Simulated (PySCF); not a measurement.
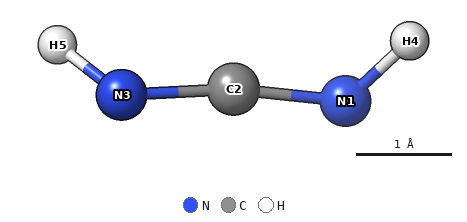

**Figure 1.** The structure as given in the input (ball-and-stick view, seen on its broad side; atoms are numbered from 1 in the order of the input).

## Run report: CH$_{2}$N$_{2}$, single-point calculation

- system: CH$_{2}$N$_{2}$, multiplicity 3
- method: RPA (PBE)/def2-TZVP, UKS (PySCF 2.14.0)

The geometry is that of the parent species in another charge or spin state. The geometry comes from this level: PBE0-D4/def2-TZVP.

The input (calc.py):
```python
from pyscf import gto, dft
from pyscf.gw.urpa import URPA

mol = gto.Mole()
mol.atom = [
    ('N', (-1.223010, -0.197100, -0.034990)),
    ('C', (-0.008090, -0.139620, -0.075660)),
    ('N', (1.197320, -0.245880, -0.204970)),
    ('H', (-1.767940, 0.622550, -0.262140)),
    ('H', (1.801730, -0.039940, 0.577760)),
]
mol.verbose = 3
mol.max_memory = 1860
mol.basis = 'def2-tzvp'
mol.spin = 2
mol.build()

mf = dft.UKS(mol, xc='pbe')
mf.grids.level = 5
mf.conv_tol = 1e-10
mf.kernel()
if not mf.converged:
    mf = mf.newton().run(mf.mo_coeff, mf.mo_occ)

rpa = URPA(mf, frozen=3)
rpa.kernel()
e_exx = mf.to_hf().energy_tot(mf.make_rdm1())
energy = e_exx + rpa.e_corr
print(f'total energy: {energy:.8f} hartree')
```

Run as:
```bash
OMP_NUM_THREADS=1 python calc.py
```

Log:
```
WARN: HOMO -0.0452884362514164 >= LUMO -0.316108056638982

WARN: HOMO 0.002581554846681 >= LUMO -0.180549157019683

WARN: HOMO -0.0345800530406232 >= LUMO -0.250472185245635

WARN: HOMO -0.0374864861436096 >= LUMO -0.242230446798389

WARN: HOMO -0.0395036025004178 >= LUMO -0.240875740611857

WARN: HOMO -0.0416549915078365 >= LUMO -0.238571384015632

WARN: HOMO -0.0420203963107523 >= LUMO -0.233969960347043

WARN: HOMO -0.0423362074623101 >= LUMO -0.234483385146137

WARN: HOMO -0.0424211789790766 >= LUMO -0.234441183892512

WARN: HOMO -0.0422819338281146 >= LUMO -0.234361846092924

WARN: HOMO -0.0424702136178744 >= LUMO -0.234650111634831

WARN: HOMO -0.0423526074587489 >= LUMO -0.234444962691401

WARN: HOMO -0.0423806132729562 >= LUMO -0.234454450285892

WARN: HOMO -0.0424371050577137 >= LUMO -0.234479846979881

WARN: HOMO -0.0425455385291591 >= LUMO -0.234398613110698

WARN: HOMO -0.0424304021173607 >= LUMO -0.234352818618186

WARN: HOMO -0.0424676090127439 >= LUMO -0.23447589101843

WARN: HOMO -0.0426211094302602 >= LUMO -0.234403797926841

WARN: HOMO -0.0426585740851811 >= LUMO -0.23433117080517

WARN: HOMO -0.0425560721585823 >= LUMO -0.234469576302753

WARN: HOMO -0.0426363788196872 >= LUMO -0.234414860360231

WARN: HOMO -0.0424465608197924 >= LUMO -0.234536132150336

WARN: HOMO -0.0425431551290497 >= LUMO -0.234475391272791

WARN: HOMO -0.0425386130631495 >= LUMO -0.234485416833969

WARN: HOMO -0.0425178415734216 >= LUMO -0.234498904955089

WARN: HOMO -0.0425136912702322 >= LUMO -0.234503789692736

WARN: HOMO -0.0425126130133301 >= LUMO -0.234504035111367

WARN: HOMO -0.0425126369255508 >= LUMO -0.23450411957394

converged SCF energy = -148.460558035919  <S^2> = 2.0030435  2S+1 = 3.0020283
E(URPA) = -148.548638743168  E_corr = -0.83271226521015  E_hf = -147.715926477957
total energy: -148.54869678 hartree
```

Key numbers:

```json
{"quantity": "outcome", "value": "converged"}
{"quantity": "total energy", "value": "−148.548697 hartree"}
{"quantity": "SCF energy", "value": "−148.460558 hartree"}
{"quantity": "correlation energy", "value": "−0.832712 hartree"}
{"quantity": "basis functions", "value": "105"}
{"quantity": "⟨S²⟩", "value": "2.003"}
{"quantity": "hardware", "value": "1 thread of Arm Neoverse V2, 24 GiB of memory available, shared host"}
{"quantity": "wall time", "value": "44 s"}
{"quantity": "peak memory", "value": "0.54 GiB"}
```
